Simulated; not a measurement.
**CrFeO₃: geometry relaxation (part 1 of 2)**

CrFeO₃ (R32, 10 atoms in the cell), computed with DFT PBE+U, scalar-relativistic, plane waves, PAW, Ueff = 3.7 eV on Cr d; Ueff = 5.3 eV on Fe d, spin-polarised.

The structure was built on a prototype by a generator; it need not be a known phase. Figures and captions count atoms from 1; the log counts them from 0 in places.

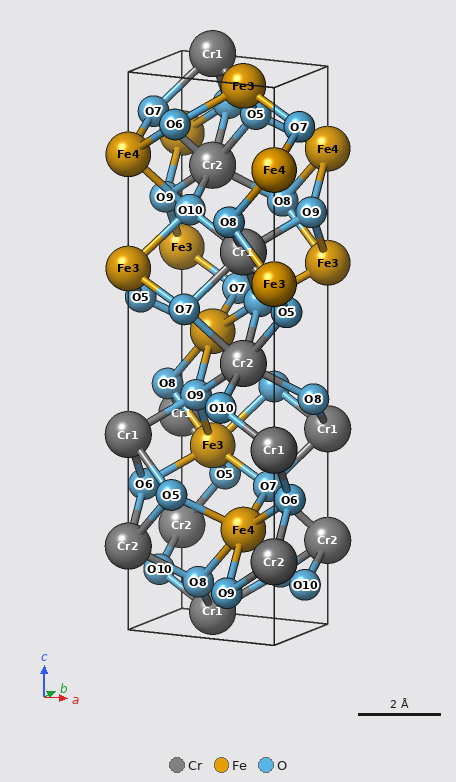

Figure 1. The starting structure (ball-and-stick view of the cell 3 times as large as that of the calculation, set on its symmetry axes, seen slightly off an axis; atoms are numbered from 1 in the order of the input).

### Key numbers

| quantity | value |
| --- | --- |
| outcome | converged |
| space group (tolerance 0.01 Å) | R32 (155) |
| electrons treated | 96 |
| free energy | −19113.6148 eV |
| Fermi energy | 11.377 eV |
| gap on the k-point mesh | 1.96 eV |
| net moment of the cell | 4.00 μB |
| integrated absolute moment | 15.77 μB |
| pressure | 0.00 GPa |
| final volume | 103.70 Å³ |
| largest force (length of the vector) at the end | 0.001 eV/Å |
| final cell | a = 5.473 Å, b = 5.473 Å, c = 5.473 Å, α = 55.47°, β = 55.47°, γ = 55.47° |
| hardware | 8 threads of Arm Neoverse V1, 24 GiB of memory available, shared host |
| wall time | 42 s (CPU time 5.2 min) |
| peak memory | 1 GiB |

The electronic state found may not be the lowest one.

### Input file
```yaml
crystal:
  lattice:
    - [2.5469560803, 1.4704857786, 4.6149787966]
    - [-2.5469560803, 1.4704857786, 4.6149787966]
    - [0.0, -2.9409715572, 4.6149787966]
  atoms:
    - { symbol: Cr, position: [0.3500194399, 0.3500194399, 0.3500194399], spin: -2.67 }
    - { symbol: Cr, position: [0.1499805601, 0.1499805601, 0.1499805601], spin: -2.67 }
    - { symbol: Fe, position: [0.6476726897, 0.6476726897, 0.6476726897], spin: 4.33 }
    - { symbol: Fe, position: [0.8523273103, 0.8523273103, 0.8523273103], spin: 4.33 }
    - { symbol: O, position: [0.5461878174, 0.9538121826, 0.25], spin: 0.24 }
    - { symbol: O, position: [0.25, 0.5461878174, 0.9538121826], spin: 0.24 }
    - { symbol: O, position: [0.9538121826, 0.25, 0.5461878174], spin: 0.24 }
    - { symbol: O, position: [0.4410667778, 0.0589332222, 0.75], spin: 0.22 }
    - { symbol: O, position: [0.75, 0.4410667778, 0.0589332222], spin: 0.22 }
    - { symbol: O, position: [0.0589332222, 0.75, 0.4410667778], spin: 0.22 }
basis:
  ecutwfc: 420
kpoints:
  mp_grid: { grid: [6, 6, 6] }
hamiltonian:
  xc: pbe
  hubbard:
    sites:
      - { species: Cr, l: d, u_eff: 3.7 }
      - { species: Fe, l: d, u_eff: 5.3 }
scf:
  occupations: { method: gaussian, width: 0.02 }
output:
  forces: true
  stress: true
  eigenvalues: true
  populations: true
magnetization:
  spin_polarized: true
relax:
  adjacent_minimum: "off"
  f_tol: 0.005
  max_steps: 80
  cell: { stress_tol: 0.05 }
```

Command:
```bash
dft run input.yaml --threads 8 --pin off --max-ram 22528MiB --backend cpu --events-out ev --progress --plain --runs-dir out
```

### The program's output
```
Warning: where an SCF of this run starts from atoms to list the orders of its open shells, Fe (sites 2, 3, from 0) starts with 4.00 μB on its 3d shell, in the place of the 4.33 μB that the deck gives it: its open shells can hold no more by Hund's first rule. To start from spheres of the given moment, type scf.initial_density.shell_occupations: []
Cr: projections on atomic orbitals take those of the free atom [Ne] 3s2 3p6 3d5 4s1, of charge +0.00 (hamiltonian.pseudopotentials.projection_atoms); the dataset's partial waves leave at most 7.0e-7 of an orbital's norm unspanned inside its sphere
Fe: projections on atomic orbitals take those of the free atom [Ne] 3s2 3p6 3d6 4s2, of charge +0.00 (hamiltonian.pseudopotentials.projection_atoms); the dataset's partial waves leave at most 1.1e-6 of an orbital's norm unspanned inside its sphere
O: projections on atomic orbitals take those of the free atom [He] 2s2 2p4, of charge +0.00 (hamiltonian.pseudopotentials.projection_atoms); the dataset's partial waves leave at most 1.9e-8 of an orbital's norm unspanned inside its sphere
Engine: dft, aarch64-unknown-linux-gnu
Pseudopotentials: kind: paw
Pseudopotential: Cr, paw, valence charge 14, recommended cutoff 420 eV (normal), Cr.paw
Pseudopotential: Fe, paw, valence charge 16, recommended cutoff 420 eV (normal), Fe.paw
Pseudopotential: O, paw, valence charge 6, recommended cutoff 420 eV (normal), O.paw
Functional definition: PBE
  parameter kappa = 0.804
  parameter beta = 0.06672455060314922
  exchange = pbe_x(kappa = kappa, mu = beta*pi^2/3)
  correlation = pbe_c(beta = beta)
Crystal: 10 atoms, lattice volume = 103.706 Å³
Basis set: ecut = 420 eV, 2067 PW (Γ), exchange–correlation on 80×80×80 points (8 copies of the dense FFT grid, shifted against one another)
Bands: 67, of which v1, the nominal top of the filled ones, is band 48 counted from 1 (47 counted from 0)
Symmetry: 6 space group operations
Space group: R32 (ITA 155), of the structure as read, at distance tolerance 4.7e-5 Å
Magnetic group: BNS 155.45 (UNI 1275), of the structure as read, at distance tolerance 4.7e-5 Å
k-points: 32 of 216 (time reversal used)
Non-local potential: Cr, projectors of the file, l = 0: 3, l = 1: 2, l = 2: 3, l = 3: 1
Non-local potential: Fe, projectors of the file, l = 0: 3, l = 1: 2, l = 2: 3, l = 3: 1
Non-local potential: O, projectors of the file, l = 0: 2, l = 1: 2, l = 2: 1
PAW form: soft (Blöchl's): semilocal exchange-correlation on the pseudo side does not see the compensation charge
PAW one-centre angular grid: Cr, 590 points (default); XC on 64 Gauss nodes
PAW one-centre angular grid: Fe, 590 points (default); XC on 64 Gauss nodes
PAW one-centre angular grid: O, 110 points (default); XC on 64 Gauss nodes
Initial density: superposition of atomic densities (chi_scale 0.1, normalization cell, long waves kept (reshape's long-wave potential 0.00 eV rms))
Starting moments: Σ|m| = 15.38 μB on 10 of 10 sites
Initial wavefunctions: pseudopotential atomic-orbital guess
Functional: x = pbe(κ = 0.804, μ = 0.2195149727645171), c = pbe(β = 0.06672455060314922)
SCF iter   1: F=—  HF=-19110.885468 eV  |F-HF|=—  |Δ(HF+E_count)|=         —  Δρ=7.90e-2 (↑7.84e-2 ↓7.90e-2)  dr2=2.69e1  dr2_m=5.20e-1  M=4.000 μB ∫|m|=13.483 μB  β_m=0.30  ethr=3.10e-3  ⟨swp⟩=4.8  Hψ=13384  notcnv=0  defer=167
preconditioner: auto → Kerker (q_TF=auto, 2.693 Å⁻¹)  [metal: Δε(μ)=0.001 eV  Ē_g=12.125 eV  σ=0.020 eV  W_gap=0.03  n_scr=32 (ndim 8)  ℏωp=29.2 eV  f_vac=0.001  D(μ)=10.17/eV (n_scr^D=132)]
spin=Collinear: Kerker preconditioning applied to the charge; magnetization (m = ρ↑ − ρ↓) channel mixes plain (no charge-response kernel on spin).
SCF iter   2: F=—  HF=-19111.360501 eV  |F-HF|=—  |Δ(HF+E_count)|=   4.75e-1  Δρ=1.03e-1 (↑4.10e-2 ↓1.03e-1)  dr2=4.98e0  dr2_m=4.45e0  M=4.000 μB ∫|m|=16.372 μB  β_m=1.00  ethr=3.10e-3  ⟨swp⟩=2.5  Hψ=8718  notcnv=0  defer=696
preconditioner: auto → Resta (q_TF=auto, 2.693 Å⁻¹)  ε∞=6.9  [insulator: Δε(μ)=1.068 eV  Ē_g=11.996 eV  σ=0.020 eV  W_gap=1.00  n_scr=32 (ndim 8)  ℏωp=29.2 eV  f_vac=0.001  D(μ)=0.00/eV (n_scr^D=0)  ε∞_Penn≈6.9]
spin=Collinear: Resta preconditioning applied to the charge; magnetization (m = ρ↑ − ρ↓) channel mixes plain (no charge-response kernel on spin).
SCF iter   3: F=—  HF=-19111.756360 eV  |F-HF|=—  |Δ(HF+E_count)|=   3.96e-1  Δρ=2.74e-2 (↑2.23e-2 ↓2.74e-2)  dr2=2.08e0  dr2_m=1.92e-2  M=4.000 μB ∫|m|=16.284 μB  β_m=1.00  ethr=3.10e-3  ⟨swp⟩=2.0  Hψ=6185  notcnv=0  defer=707
SCF iter   4: F=—  HF=-19113.143863 eV  |F-HF|=—  |Δ(HF+E_count)|=    1.39e0  Δρ=5.38e-2 (↑1.54e-2 ↓5.38e-2)  dr2=3.91e0  dr2_m=4.34e-1  M=4.000 μB ∫|m|=15.591 μB  β_m=0.30  ethr=2.16e-3  ⟨swp⟩=3.0  Hψ=9904  notcnv=0  defer=753
SCF iter   5: F=—  HF=-19113.083981 eV  |F-HF|=—  |Δ(HF+E_count)|=   5.99e-2  Δρ=1.59e-2 (↑9.09e-3 ↓1.59e-2)  dr2=4.53e-1  dr2_m=1.99e-2  M=4.000 μB ∫|m|=15.868 μB  β_m=0.30  ethr=2.16e-3  ⟨swp⟩=2.6  Hψ=6250  notcnv=0  defer=743
SCF iter   6: F=—  HF=-19113.289667 eV  |F-HF|=—  |Δ(HF+E_count)|=   2.06e-1  Δρ=9.33e-3 (↑2.80e-3 ↓9.33e-3)  dr2=9.86e-2  dr2_m=1.83e-2  M=4.000 μB ∫|m|=16.012 μB  β_m=0.30  ethr=4.72e-4  ⟨swp⟩=3.2  Hψ=7907  notcnv=0  defer=731
SCF iter   7: F=—  HF=-19113.427025 eV  |F-HF|=—  |Δ(HF+E_count)|=   1.37e-1  Δρ=4.73e-3 (↑1.96e-3 ↓4.73e-3)  dr2=1.38e-2  dr2_m=8.98e-3  M=4.000 μB ∫|m|=15.971 μB  β_m=0.30  ethr=1.03e-4  ⟨swp⟩=2.8  Hψ=5960  notcnv=0  defer=714
SCF iter   8: F=—  HF=-19113.509307 eV  |F-HF|=—  |Δ(HF+E_count)|=   8.23e-2  Δρ=2.53e-3 (↑2.53e-3 ↓2.29e-3)  dr2=1.28e-3  dr2_m=4.83e-3  M=4.000 μB ∫|m|=15.937 μB  β_m=0.30  ethr=1.44e-5  ⟨swp⟩=2.7  Hψ=7882  notcnv=0  defer=716
Mixer restart at iter 8: flushing history
spin-set hold released at iteration 8 (site moments contracting): the magnetisation degrees of freedom join the quasi-Newton model from the next iteration; the mixer history was flushed
SCF iter   9: F=—  HF=-19113.554701 eV  |F-HF|=—  |Δ(HF+E_count)|=   4.54e-2  Δρ=2.39e-3 (↑1.84e-3 ↓2.39e-3)  dr2=1.02e-3  dr2_m=3.89e-3  M=4.000 μB ∫|m|=15.911 μB  β_m=0.65  ethr=1.33e-6  ⟨swp⟩=2.8  Hψ=7450  notcnv=0  defer=716
SCF iter  10: F=—  HF=-19113.614970 eV  |F-HF|=—  |Δ(HF+E_count)|=   6.03e-2  Δρ=2.02e-3 (↑2.02e-3 ↓1.70e-3)  dr2=8.95e-3  dr2_m=4.89e-4  M=4.000 μB ∫|m|=15.828 μB  β_m=0.56  ethr=1.06e-6  ⟨swp⟩=3.7  Hψ=9029  notcnv=0  defer=716
Mixer restart at iter 10: flushing history
SCF iter  11: F=—  HF=-19111.815697 eV  |F-HF|=—  |Δ(HF+E_count)|=         —  Δρ=1.94e-3 (↑1.32e-3 ↓1.94e-3)  dr2=6.10e-4  dr2_m=2.16e-3  M=4.000 μB ∫|m|=15.747 μB  β_m=1.00  ethr=1.06e-6  ⟨swp⟩=3.2  Hψ=9824  notcnv=0  defer=733
Mixer restart at iter 11: flushing history
SCF iter  12: F=—  HF=-19113.614419 eV  |F-HF|=—  |Δ(HF+E_count)|=    1.80e0  Δρ=1.36e-3 (↑3.68e-4 ↓1.36e-3)  dr2=2.18e-3  dr2_m=3.09e-4  M=4.000 μB ∫|m|=15.744 μB  β_m=0.56  ethr=5.21e-5  ⟨swp⟩=2.6  Hψ=5961  notcnv=0  defer=718
SCF iter  13: F=—  HF=-19113.614564 eV  |F-HF|=—  |Δ(HF+E_count)|=   1.45e-4  Δρ=7.74e-4 (↑3.67e-4 ↓7.74e-4)  dr2=9.89e-4  dr2_m=8.65e-5  M=4.000 μB ∫|m|=15.760 μB  β_m=0.51  ethr=2.27e-6  ⟨swp⟩=2.3  Hψ=7541  notcnv=0  defer=698
SCF iter  14: F=—  HF=-19113.614547 eV  |F-HF|=—  |Δ(HF+E_count)|=   1.65e-5  Δρ=3.17e-4 (↑8.00e-5 ↓3.17e-4)  dr2=3.38e-5  dr2_m=2.92e-5  M=4.000 μB ∫|m|=15.760 μB  β_m=0.76  ethr=1.03e-6  ⟨swp⟩=2.2  Hψ=5716  notcnv=0  defer=698
SCF iter  15: F=—  HF=-19113.614712 eV  |F-HF|=—  |Δ(HF+E_count)|=   1.64e-4  Δρ=1.76e-4 (↑3.58e-5 ↓1.76e-4)  dr2=2.77e-5  dr2_m=8.83e-6  M=4.000 μB ∫|m|=15.770 μB  β_m=0.84  ethr=3.52e-8  ⟨swp⟩=2.1  Hψ=6596  notcnv=0  defer=698
SCF iter  16: F=—  HF=-19113.614719 eV  |F-HF|=—  |Δ(HF+E_count)|=   7.41e-6  Δρ=8.72e-5 (↑8.72e-5 ↓7.20e-5)  dr2=1.60e-5  dr2_m=1.27e-6  M=4.000 μB ∫|m|=15.773 μB  β_m=0.76  ethr=2.88e-8  ⟨swp⟩=2.1  Hψ=5641  notcnv=0  defer=698
SCF iter  17: F=—  HF=-19113.614718 eV  |F-HF|=—  |Δ(HF+E_count)|=   9.94e-7  Δρ=3.41e-5 (↑2.21e-5 ↓3.41e-5)  dr2=1.67e-6  dr2_m=3.53e-7  M=4.000 μB ∫|m|=15.773 μB  β_m=0.77  ethr=1.66e-8  ⟨swp⟩=2.0  Hψ=5878  notcnv=0  defer=698
SCF iter  18: F=—  HF=-19113.614718 eV  |F-HF|=—  |Δ(HF+E_count)|=         —  Δρ=1.14e-5 (↑7.83e-6 ↓1.14e-5)  dr2=1.58e-7  dr2_m=2.77e-8  M=4.000 μB ∫|m|=15.774 μB  β_m=1.00  ethr=1.74e-9  ⟨swp⟩=2.0  Hψ=6414  notcnv=0  defer=698
Mixer restart at iter 18: flushing history
SCF iter  19: F=—  HF=-19112.057560 eV  |F-HF|=—  |Δ(HF+E_count)|=         —  Δρ=1.88e-2 (↑5.02e-6 ↓1.88e-2)  dr2=3.91e-1  dr2_m=8.38e-2  M=4.000 μB ∫|m|=16.360 μB  ethr=5.21e-5  ⟨swp⟩=2.0  Hψ=5685  notcnv=0  defer=697
Mixer restart at iter 19: flushing history
SCF iter  20: F=—  HF=-19113.614718 eV  |F-HF|=—  |Δ(HF+E_count)|=         —  Δρ=1.30e-5 (↑9.86e-6 ↓1.30e-5)  dr2=3.85e-7  dr2_m=1.38e-8  M=4.000 μB ∫|m|=15.774 μB  β_m=0.77  ethr=1.64e-10  ⟨swp⟩=3.4  Hψ=8416  notcnv=0  defer=682
SCF iter  21: F=—  HF=-19113.614718 eV  |F-HF|=—  |Δ(HF+E_count)|=   5.96e-8  Δρ=1.31e-5 (↑7.82e-6 ↓1.31e-5)  dr2=3.51e-7  dr2_m=1.23e-8  M=4.000 μB ∫|m|=15.774 μB  β_m=0.62  ethr=1.64e-10  ⟨swp⟩=2.0  Hψ=7775  notcnv=0  defer=682
SCF iter  22: F=-19113.614718 eV  HF=-19113.614718 eV  |F-HF|=1.40e-8  |Δ(HF+E_count)|=   5.94e-8  Δρ=3.71e-6 (↑1.37e-6 ↓3.71e-6)  dr2=6.33e-9  dr2_m=3.98e-9  M=4.000 μB ∫|m|=15.774 μB  ethr=1.04e-10  ⟨swp⟩=8.3  Hψ=18193  notcnv=0
SCF 1 converged in 22 iterations: F = -19113.614718 eV  dr2 = 6.33e-9
  greatest PAW one-centre occupation: 1.002 electrons in one spin orbital (limit 2), on the Fe atom at site 3 (counted from 0), in its partial waves of l = 1
relax step   1: F+E_penalty+E_count = -19113.61471816 eV  Δ(F+E_penalty+E_count) = +0.000e0 eV  max|allowed force component| = 2.725e-2 eV/Å  Δτ_max = 0.0000 Å  P = -0.015 GPa  Ω = 103.706 Å³  (22 SCF iters, dr2 threshold 1.00e-7 eV, accepted)
Crystal: 10 atoms, lattice volume = 103.703 Å³
Initial density: handed on by an earlier stage of this run
Starting moments: Σ|m| = 15.38 μB on 10 of 10 sites; this step starts from the density that it was given
Initial wavefunctions: those handed on with the density
iter 1 solved again at ethr=4.34e-9 eV; its pass at ethr=3.10e-3 eV (dr2=4.16e-6 eV) is discarded
SCF iter   1: F=—  HF=-19113.614751 eV  |F-HF|=—  |Δ(HF+E_count)|=         —  Δρ=1.32e-4 (↑5.03e-5 ↓1.32e-4)  dr2=4.07e-6  dr2_m=5.62e-6  M=4.000 μB ∫|m|=15.774 μB  β_m=0.30  ethr=4.34e-9  ⟨swp⟩=2.5  Hψ=16081  notcnv=0
preconditioner: auto → Resta (q_TF=auto, 2.693 Å⁻¹)  ε∞=6.5  [insulator: Δε(μ)=1.963 eV  Ē_g=12.469 eV  σ=0.020 eV  W_gap=1.00  n_scr=32 (ndim 8)  ℏωp=29.2 eV  f_vac=0.030  D(μ)=0.00/eV (n_scr^D=0)  ε∞_Penn≈6.5]
spin=Collinear: Resta preconditioning applied to the charge; magnetization (m = ρ↑ − ρ↓) channel mixes plain (no charge-response kernel on spin).
SCF iter   2: F=—  HF=-19113.614755 eV  |F-HF|=—  |Δ(HF+E_count)|=   4.21e-6  Δρ=9.31e-5 (↑3.51e-5 ↓9.31e-5)  dr2=1.30e-6  dr2_m=2.89e-6  M=4.000 μB ∫|m|=15.774 μB  β_m=0.58  ethr=4.24e-9  ⟨swp⟩=1.5  Hψ=5696  notcnv=0
SCF iter   3: F=—  HF=-19113.614760 eV  |F-HF|=—  |Δ(HF+E_count)|=   4.94e-6  Δρ=2.28e-5 (↑1.06e-5 ↓2.28e-5)  dr2=4.46e-7  dr2_m=1.13e-7  M=4.000 μB ∫|m|=15.774 μB  β_m=0.56  ethr=1.36e-9  ⟨swp⟩=2.0  Hψ=7123  notcnv=0
SCF iter   4: F=-19113.614760 eV  HF=-19113.614760 eV  |F-HF|=8.51e-9  |Δ(HF+E_count)|=   1.49e-7  Δρ=3.28e-6 (↑1.98e-6 ↓3.28e-6)  dr2=1.14e-8  dr2_m=2.60e-9  M=4.000 μB ∫|m|=15.774 μB  ethr=4.84e-11  ⟨swp⟩=2.0  Hψ=14828  notcnv=0
SCF 2 converged in 4 iterations: F = -19113.614760 eV  dr2 = 1.14e-8
  greatest PAW one-centre occupation: 1.002 electrons in one spin orbital (limit 2), on the Fe atom at site 2 (counted from 0), in its partial waves of l = 1
relax step   2: F+E_penalty+E_count = -19113.61476036 eV  Δ(F+E_penalty+E_count) = -4.220e-5 eV  max|allowed force component| = 7.463e-3 eV/Å  Δτ_max = 0.0007 Å  P = -0.008 GPa  Ω = 103.703 Å³  energy of the carried Pulay correction = +1.215e-5 eV  (4 SCF iters, dr2 threshold 4.64e-8 eV, accepted)
Crystal: 10 atoms, lattice volume = 103.700 Å³
iter 1 solved again at ethr=4.84e-10 eV; its pass at ethr=3.10e-3 eV (dr2=4.64e-7 eV) is discarded
SCF iter   1: F=—  HF=-19113.614777 eV  |F-HF|=—  |Δ(HF+E_count)|=         —  Δρ=3.59e-5 (↑1.43e-5 ↓3.59e-5)  dr2=4.55e-7  dr2_m=3.96e-7  M=4.000 μB ∫|m|=15.774 μB  β_m=0.30  ethr=4.84e-10  ⟨swp⟩=2.1  Hψ=13421  notcnv=0
preconditioner: auto → Resta (q_TF=auto, 2.693 Å⁻¹)  ε∞=6.5  [insulator: Δε(μ)=1.964 eV  Ē_g=12.469 eV  σ=0.020 eV  W_gap=1.00  n_scr=32 (ndim 8)  ℏωp=29.2 eV  f_vac=0.030  D(μ)=0.00/eV (n_scr^D=0)  ε∞_Penn≈6.5]
spin=Collinear: Resta preconditioning applied to the charge; magnetization (m = ρ↑ − ρ↓) channel mixes plain (no charge-response kernel on spin).
SCF iter   2: F=—  HF=-19113.614777 eV  |F-HF|=—  |Δ(HF+E_count)|=   2.81e-7  Δρ=2.51e-5 (↑1.01e-5 ↓2.51e-5)  dr2=1.72e-7  dr2_m=2.02e-7  M=4.000 μB ∫|m|=15.774 μB  β_m=0.58  ethr=4.74e-10  ⟨swp⟩=1.0  Hψ=4288  notcnv=0
SCF iter   3: F=—  HF=-19113.614777 eV  |F-HF|=—  |Δ(HF+E_count)|=   3.44e-7  Δρ=6.71e-6 (↑2.95e-6 ↓6.71e-6)  dr2=4.11e-8  dr2_m=1.02e-8  M=4.000 μB ∫|m|=15.774 μB  β_m=0.59  ethr=1.79e-10  ⟨swp⟩=2.1  Hψ=7006  notcnv=0
SCF iter   4: F=—  HF=-19113.614777 eV  |F-HF|=—  |Δ(HF+E_count)|=   1.61e-8  Δρ=1.68e-6 (↑8.28e-7 ↓1.68e-6)  dr2=4.57e-9  dr2_m=7.04e-10  M=4.000 μB ∫|m|=15.774 μB  β_m=0.79  ethr=4.28e-11  ⟨swp⟩=2.0  Hψ=6560  notcnv=0
SCF iter   5: F=—  HF=-19113.614777 eV  |F-HF|=—  |Δ(HF+E_count)|=   2.67e-9  Δρ=1.35e-6 (↑9.05e-7 ↓1.35e-6)  dr2=4.09e-9  dr2_m=1.47e-10  M=4.000 μB ∫|m|=15.774 μB  β_m=0.67  ethr=3.63e-12  ⟨swp⟩=3.5  Hψ=11305  notcnv=0
SCF iter   6: F=-19113.614777 eV  HF=-19113.614777 eV  |F-HF|=4.73e-11  |Δ(HF+E_count)|=  4.51e-10  Δρ=2.71e-7 (↑1.76e-7 ↓2.71e-7)  dr2=1.41e-10  dr2_m=1.11e-11  M=4.000 μB ∫|m|=15.774 μB  ethr=3.63e-12  ⟨swp⟩=2.0  Hψ=12612  notcnv=0
SCF 3 converged in 6 iterations: F = -19113.614777 eV  dr2 = 1.41e-10
```
